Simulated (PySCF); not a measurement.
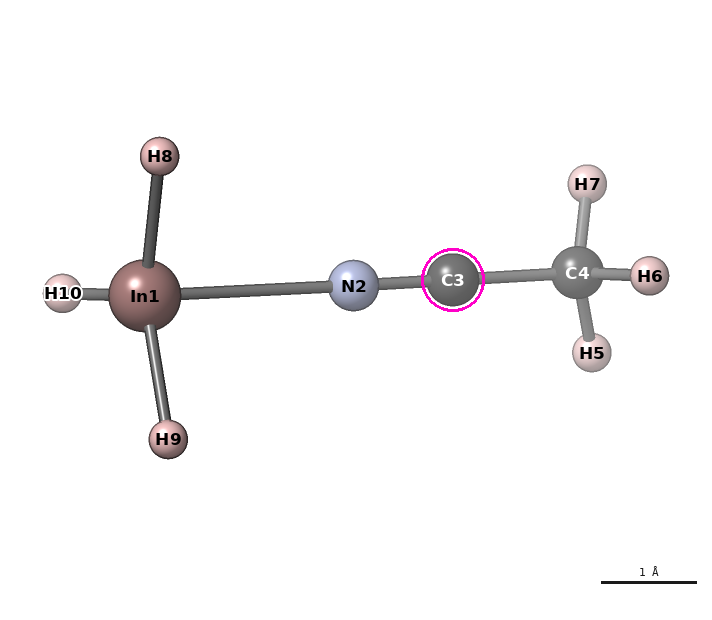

Orthographic view. Atoms fade into the background with distance from the viewer. Computed geometry: PBE0-D3(BJ)/def2-SVP optimisation. No frequency run is at hand to confirm it as a minimum.

Which atoms are bonded to the circled atom?

The circled atom is C3; it is bonded to N2, C4.

Of In1 and H10, which is nearer the viewer?

In1; the bond to H10 points away from the viewer, so it looks shorter than its 1.74 Å.

What is the shortest path along bonds from the circled atom to H9?

C3–N2–In1–H9, 3 bonds; through space the two are 4.14 Å apart.

The PBE0-D3(BJ)/def2-SVP geometry optimisation behind this (10 atoms in its input) needed 19 s of wall time on one thread (processor not recorded).
